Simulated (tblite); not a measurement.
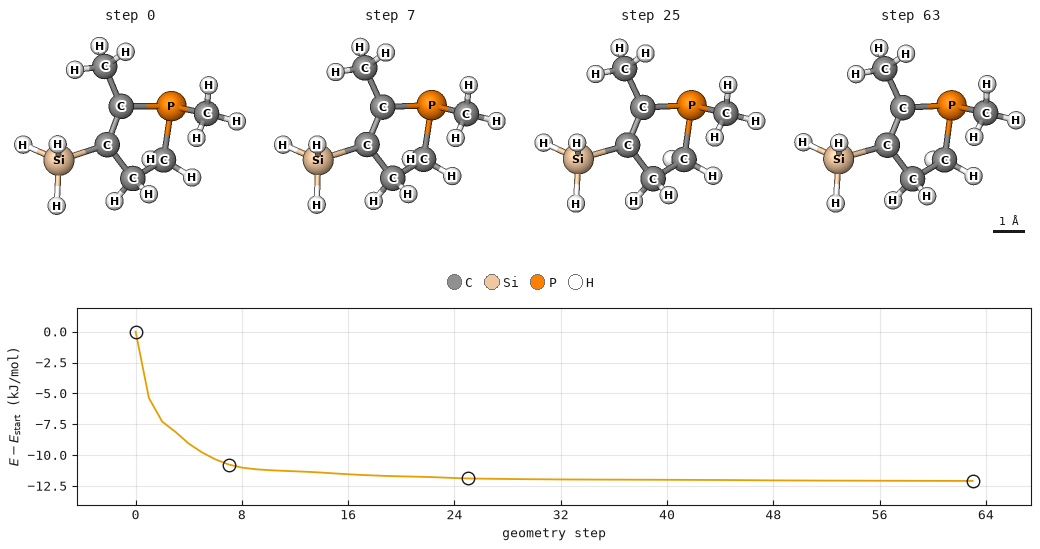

Frames of a relaxation of C6H13PSi, marked on the history of the run. A ball-and-stick model, seen at a tilt.

Theory: tblite, GFN2-xTB geometry optimisation, gas phase. 

What happens along the run?

Over 63 geometry steps the energy falls by 12.1 kJ/mol. An H atom moves most after the best rigid fit: 0.15 Å. By element the largest moves are H 0.15 Å, Si 0.08 Å, C 0.07 Å, P 0.04 Å. Near-neighbour distances that change, for instance: C–P 1.882 → 1.842 Å, H–Si 1.503 → 1.466 Å, C–Si 1.848 → 1.883 Å, C–H 1.107 → 1.088 Å. Among the angles between lasting bonds that change: C–C–C 131.4° → 127.1°, C–C–P 110.5° → 114.4°, C–P–C 99.5° → 97.0°. From step 0 to 7: an H atom moves most (0.08 Å), energy −10.8 kJ/mol. From step 7 to 25: an H atom moves most (0.07 Å), energy −1.13 kJ/mol. From step 25 to 63: H atoms move most (0.07 Å), energy −0.20 kJ/mol.
